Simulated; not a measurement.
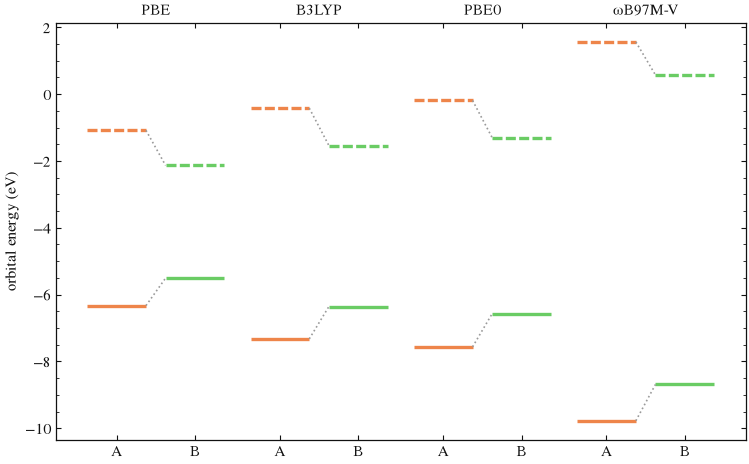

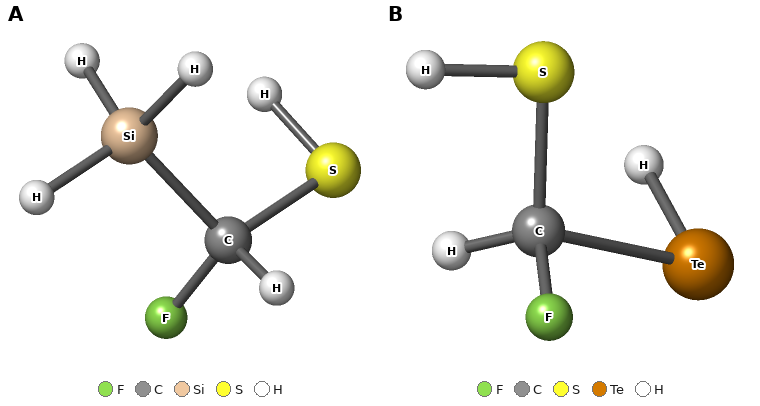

One change: A, CH₅FSSi (SMILES F[C@H]([SiH3])S), becomes B, CH₃FSTe (SMILES F[C@@H](S)[TeH]). SiH₃ on C is replaced by TeH. HOMO (solid) and LUMO (dashed) computed in def2-TZVPP at PBE0-D4/def2-TZVP geometries, both minima by their frequencies, gas phase. Empty levels above zero depend strongly on the basis.

Question: What does the change do to HOMO and LUMO?

Answer: PBE: the HOMO rises by 0.82 eV, the LUMO falls by 1.05 eV, and the separation goes from 5.25 to 3.37 eV. B3LYP: the HOMO rises by 0.97 eV, the LUMO falls by 1.12 eV, and the separation goes from 6.91 to 4.82 eV. PBE0: the HOMO rises by 0.99 eV, the LUMO falls by 1.11 eV, and the separation goes from 7.38 to 5.27 eV. ωB97M-V: the HOMO rises by 1.09 eV, the LUMO falls by 0.99 eV, and the separation goes from 11.34 to 9.26 eV.

Question: Do the functionals agree on the effect?

Answer: They agree on the direction for both levels; the HOMO shift lies between 0.82 and 1.09 eV and the LUMO shift between −1.12 and −0.99 eV, while the separations themselves differ by up to 6.1 eV between functionals.

Known limits of this run: core potentials past krypton; spin-orbit coupling is left out, and with Te it can shift these values.
